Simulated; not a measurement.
**TiGe: magnetic order and moments**

Aim, for TiGe: find which magnetic order is lowest.

Program: an electronic-structure code. Level of theory: DFT PBE, scalar-relativistic, plane waves, PAW. These are calculated values, not measurements.

2 further runs of the same task are left out: 2 set aside as unsound or not needed.

## 1. The system as given

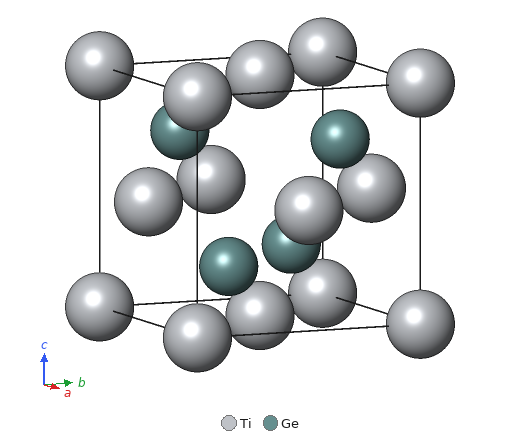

The starting structure, seen slightly off an axis (titanium light grey, germanium teal). Atoms on the faces are drawn again on the opposite ones. The cell drawn here is the conventional one.

Coordinates:

```cif
data_structure
_symmetry_space_group_name_H-M 'F-43m'
_symmetry_Int_Tables_number 216
_cell_length_a 5.8459
_cell_length_b 5.8459
_cell_length_c 5.8459
_cell_angle_alpha 90.000
_cell_angle_beta 90.000
_cell_angle_gamma 90.000
_cell_volume 199.78
loop_
_atom_site_label
_atom_site_type_symbol
_atom_site_symmetry_multiplicity
_atom_site_Wyckoff_symbol
_atom_site_fract_x
_atom_site_fract_y
_atom_site_fract_z
_atom_site_occupancy
Ti1 Ti 4 a 0.00000 0.00000 0.00000 1
Ge1 Ge 4 d 0.25000 0.25000 0.75000 1
```

This cell was relaxed beforehand with the same method: volume 24.97 Å³/atom, gap on the mesh 0.25 eV.

The structure is invented: a known structure type filled with these elements, not a reported compound.

## 2. Magnetic start: large parallel starting moments

input.yaml reads:

```yaml
crystal:
  lattice:
    - [0.0, 2.9229459608, 2.9229459608]
    - [2.9229459608, 0.0, 2.9229459608]
    - [2.9229459608, 2.9229459608, 0.0]
  atoms:
    - { symbol: Ti, position: [0.0, 0.0, 0.0], spin: 2.5 }
    - { symbol: Ge, position: [0.25, 0.25, 0.25] }
basis:
  ecutwfc: 420
kpoints:
  mp_grid: { grid: [10, 10, 10] }
hamiltonian:
  xc: pbe
scf:
  occupations: { method: gaussian, width: 0.01 }
  lower_state_search: "off"
output:
  forces: true
  stress: true
  eigenvalues: true
  populations: true
  write_density: true
  write_potential: true
  elf: true
  volumetric_format: npy
magnetization:
  spin_polarized: true
```

On the command line:

```sh
dft run input.yaml --threads 1 --pin off --max-ram 2560MiB --backend cpu --events-out ev --progress --plain --runs-dir out
```

Log (excerpt; [...] marks lines left out):

```text
Warning: RAYON_NUM_THREADS=1 ignored (pool sized by the plan → 1); use --threads N
[...]
Pseudopotentials: kind: paw
Pseudopotential: Ti, paw, valence charge 12, recommended cutoff 420 eV (normal), Ti.paw
Pseudopotential: Ge, paw, valence charge 14, recommended cutoff 420 eV (normal), Ge.paw
Functional definition: PBE
[...]
Crystal: 2 atoms, lattice volume = 49.945 Å³
Basis set: ecut = 420 eV, 941 PW (Γ), exchange–correlation on 60×60×60 points (8 copies of the dense FFT grid, shifted against one another)
Bands: 19, of which v1, the nominal top of the filled ones, is band 13 counted from 1 (12 counted from 0)
Symmetry: 24 space group operations
Space group: F-43m (ITA 216), of the structure as read, at distance tolerance 3.7e-5 Å
Magnetic group: BNS 216.74 (UNI 1576), of the structure as read, at distance tolerance 3.7e-5 Å
k-points: 47 of 1000 (time reversal used)
[...]
Starting moments: Σ|m| = 2.5 μB on 1 of 2 sites
[...]
SCF iter   1: F=—  HF=-6793.019614 eV  |F-HF|=—  |Δ(HF+E_count)|=         —  Δρ=9.79e-2 (↑9.79e-2 ↓6.85e-2)  dr2=1.62e0  dr2_m=2.99e0  M=0.206 μB ∫|m|=0.648 μB  β_m=0.30  ethr=3.10e-3  ⟨swp⟩=5.8  Hψ=7555  notcnv=0
[...]
spin=Collinear: Kerker preconditioning applied to the charge; magnetization (m = ρ↑ − ρ↓) channel mixes plain (no charge-response kernel on spin).
[...]
spin-set hold released at iteration 7 (site moments contracting): the magnetisation degrees of freedom join the quasi-Newton model from the next iteration; the mixer history was flushed
[...]
SCF iter  17: F=-6793.810855 eV  HF=-6793.810855 eV  |F-HF|=1.46e-11  |Δ(HF+E_count)|=  1.95e-10  Δρ=9.08e-8 (↑8.95e-8 ↓9.08e-8)  dr2=3.75e-13  dr2_m=3.55e-12  M=0.000 μB ∫|m|=0.000 μB  ethr=1.00e-12  ⟨swp⟩=3.9  Hψ=7028  notcnv=0
WARN: the starting moments were not kept: the SCF closed with an absolute magnetisation of 4.8e-6 μB, where they sum to 2.5 μB in size (1 site). That is at most 0.1 of that sum. Measured as dr2_m measures the in/out step, that magnetisation stands 1.9e-12 eV from none, at or under the [...]
SCF converged after 17 iterations
Magnetization: 0.0000 μB (13.0000 up, 13.0000 down)
Absolute magnetization: 0.0000 μB (∫|ρ↑−ρ↓|, with the PAW one-centre terms)
Spin contamination: 0.0000 ħ² per cell (⟨S²⟩ above its minimum at these occupations)
Per-site moments (μB) at R_I (Å): [(3.853873919762719e-7, 1.0441800005760395), (9.90462055756027e-7, 1.0441800005760395)]
Free energy (F): -6793.810855 eV
[...]
E sigma→0 (E₀):  -6793.810855 eV
Fermi energy:    7.152943 eV
[...]
--- Forces (eV/Å), atoms counted from 1 ---
  atom   1  Ti     0.00000000    -0.00000000    -0.00000000
  atom   2  Ge     0.00000000     0.00000000     0.00000000
[...]
--- Stress (GPa, compression-positive) ---
        0.005027      -0.000000      -0.000000
        0.000000       0.005027       0.000000
       -0.000000       0.000000       0.005027
  P = ⅓ Tr σ = 0.0050 GPa (0.050 kbar)
--- Band table (eV; the first three rows and the last of 94) ---
  k-point 0 ↑: bands = ["-49.9672", "-26.2255", "-26.2255", "-26.2255", "-15.8914", "-15.8914", "-15.8914", "-15.8807", "-15.8807", "-1.5462", "6.0935", "6.0935", "6.0935", "8.1299", "8.1299", "11.8823", "13.1787", "13.1787", "13.1787"]
[...]
--- Löwdin populations: 2 sites ---
  site symbol       q [e]    m [muB]
     0     Ti     11.1644    -0.0000
     1     Ge     14.7865     0.0000
  spilling = 0.001886 (of n_electrons = 26.000000)
```

Run time: 49 s. Hardware: 1 thread of AMD EPYC (Zen 3), shared host; peak memory 0.43 GiB.

Per atom:

| atom | Löwdin electrons |
| --- | --- |
| Ti1 | 11.16 |
| Ge2 | 14.79 |

Axes a, b and c in the maps are those of this run's conventional cell (a, b, c = 5.846, 5.846, 5.846 Å).

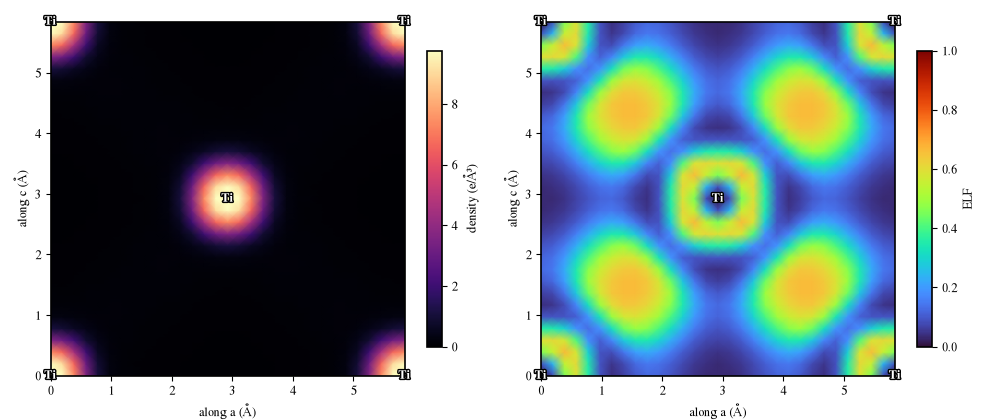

Density (left) and ELF (right) in a lattice plane of the grid's cell (edges 5.85 and 5.85 Å, at 0.000 of the third edge), which holds Ti. Only atoms in the plane are labelled. Both are smooth fields of the valence electrons: close to the nuclei they are not physical.

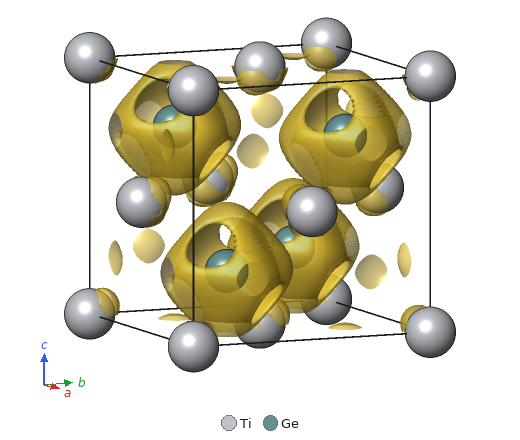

Surface of ELF = 0.62, drawn in one cell.

Maxima of ELF outside the ion cores: 0.68 beside Ge, off the lines to its neighbours, 1.3 Å from Ge.

Result: -3396.9054 eV/atom at zero smearing, pressure 0.01 GPa and a gap of 0.25 eV on the mesh. The moments have vanished. The log warns that the starting moments were lost.

## 3. Magnetic start: antiferromagnetic, doubled cell, propagation vector (0, 0, 1/2)

input.yaml reads:

```yaml
crystal:
  lattice:
    - [0.0, 2.9229459608, 2.9229459608]
    - [2.9229459608, 0.0, 2.9229459608]
    - [5.8458919216, 5.8458919216, 0.0]
  atoms:
    - { symbol: Ti, position: [1.0, 0.0, 0.0], spin: 1.0 }
    - { symbol: Ge, position: [0.25, 0.25, 0.125] }
    - { symbol: Ti, position: [1.0, 0.0, 0.5], spin: -1.0 }
    - { symbol: Ge, position: [0.25, 0.25, 0.625] }
basis:
  ecutwfc: 420
kpoints:
  mp_grid: { grid: [10, 10, 5] }
hamiltonian:
  xc: pbe
scf:
  occupations: { method: gaussian, width: 0.01 }
  lower_state_search: "off"
output:
  forces: true
  stress: true
  eigenvalues: true
  populations: true
magnetization:
  spin_polarized: true
```

On the command line:

```sh
dft run input.yaml --threads 1 --pin off --max-ram 2560MiB --backend cpu --events-out ev --progress --plain --runs-dir out
```

Log (excerpt; [...] marks lines left out):

```text
Warning: RAYON_NUM_THREADS=1 ignored (pool sized by the plan → 1); use --threads N
[...]
Pseudopotentials: kind: paw
Pseudopotential: Ti, paw, valence charge 12, recommended cutoff 420 eV (normal), Ti.paw
Pseudopotential: Ge, paw, valence charge 14, recommended cutoff 420 eV (normal), Ge.paw
Functional definition: PBE
[...]
Crystal: 4 atoms, lattice volume = 99.890 Å³
Basis set: ecut = 420 eV, 1919 PW (Γ), exchange–correlation on 60×60×120 points (8 copies of the dense FFT grid, shifted against one another)
Bands: 33, of which v1, the nominal top of the filled ones, is band 26 counted from 1 (25 counted from 0)
Symmetry: 6 space group operations
Space group: R3m (ITA 160), of the structure as read, at distance tolerance 4.6e-5 Å
Magnetic group: BNS 160.68 (UNI 1298), of the structure as read, at distance tolerance 4.6e-5 Å
k-points: 58 of 500 (time reversal used)
[...]
Starting moments: Σ|m| = 2 μB on 2 of 4 sites
Starting magnetic order: antiferromagnet; a translation exchanges its spin sublattices: spin-degenerate at every k-point
[...]
WARN: the starting moments were not kept: the SCF closed with an absolute magnetisation of 8.3e-6 μB, where they sum to 2 μB in size (2 sites). That is at most 0.1 of that sum. Measured as dr2_m measures the in/out step, that magnetisation stands 5.4e-12 eV from none, at or under the [...]
Spin contamination: 0.0000 ħ² per cell (⟨S²⟩ above its minimum at these occupations)
Per-site moments (μB) at R_I (Å): [(-1.0285734761695194e-6, 1.0441800005760395), (-8.671492130685047e-8, 1.0441800005760395), (1.0285734761695192e-6, 1.0441800005760395), (8.67149213068504e-8, 1.0441800005760395)]
Free energy (F): -13587.621709 eV
[...]
E sigma→0 (E₀):  -13587.621709 eV
Fermi energy:    7.152944 eV
[...]
--- Forces (eV/Å), atoms counted from 1 ---
  atom   1  Ti    -0.00000056    -0.00000056     0.00000056
  atom   2  Ge     0.00000077     0.00000077    -0.00000077
  atom   3  Ti    -0.00000056    -0.00000056     0.00000056
  atom   4  Ge     0.00000077     0.00000077    -0.00000077
[...]
--- Stress (GPa, compression-positive) ---
        0.005027      -0.000003       0.000003
       -0.000003       0.005027       0.000003
        0.000003       0.000003       0.005027
  P = ⅓ Tr σ = 0.0050 GPa (0.050 kbar)
--- Band table (eV; the first three rows and the last of 116) ---
[...]
--- Löwdin populations: 4 sites ---
  site symbol       q [e]    m [muB]
     0     Ti     11.1644    -0.0000
     1     Ge     14.7865     0.0000
     2     Ti     11.1644     0.0000
     3     Ge     14.7865    -0.0000
  spilling = 0.001886 (of n_electrons = 52.000000)
```

Run time: 84 s. Hardware: 1 thread of AMD EPYC (Zen 3), shared host; peak memory 0.51 GiB.

Read-out: -3396.9054 eV/atom at zero smearing, pressure 0.01 GPa and a gap of 0.25 eV on the mesh. The moments have vanished. The log warns that the starting moments were lost.

## 4. The magnetic starts in order of energy

All runs keep the base geometry. A propagation vector, in units of the reciprocal vectors, doubles the cell. Energies are extrapolated to zero smearing. Site moments are spin moments in atom-centred spheres that scale with the neighbour distance.

| start | ends | energy above the lowest (meV/atom) | site moments (μB) | gap on the mesh (eV) | pressure (GPa) | CPU time |
| --- | --- | --- | --- | --- | --- | --- |
| no spin | non-magnetic (imposed) | 0.00 | none | 0.25 | 0.0 | 27 s |
| large parallel starting moments | non-magnetic | 0.00 | none over 0.05 | 0.25 | 0.0 | 44 s |
| antiferromagnetic, doubled cell, propagation vector (0, 0, 1/2) | non-magnetic | 0.00 | none over 0.05 | 0.25 | 0.0 | 79 s |

## 5. Outcome

| quantity | value |
| --- | --- |
| magnetic state | non-magnetic from all starts in the table |

**Reading.** No start in the table keeps a moment.
